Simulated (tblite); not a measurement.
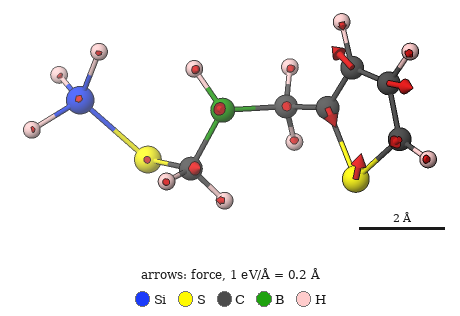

Starting geometry of C$_{6}$H$_{11}$BS$_{2}$Si with the computed forces as red arrows. A ball-and-stick model, seen at a tilt.

All numbers below come from tblite, GFN2-xTB geometry optimisation, gas phase. 

Question: Is this structure relaxed? If not, where do the atoms go?

Answer: It isn't relaxed: the largest force vector, on a C atom, is 4.49 eV/Å. The final displacements have little in common with the starting forces (cosine between the two patterns 0.20). The energy falls by 36.1 kcal/mol in 95 geometry steps. The atom that moves furthest after the best rigid fit is an H atom (0.77 Å). By element the largest moves are H 0.77 Å, S 0.73 Å, C 0.43 Å, Si 0.28 Å, B 0.26 Å. Among the contacts that change: B–S 2.726 → 2.065 Å, C–S 1.905 → 1.736 Å, C–S 1.890 → 1.724 Å, C–C 1.343 → 1.415 Å. Bond angles that change, for instance: S–C–B 106.7° → 74.2°, B–C–H 106.1° → 120.7°, B–C–H 111.1° → 123.3°. Among other motions, torsion angles change about C–S by about 35°, S–Si by about 25°. Cost: 2.1 s on 1 thread of Arm Neoverse N1, on a shared host.
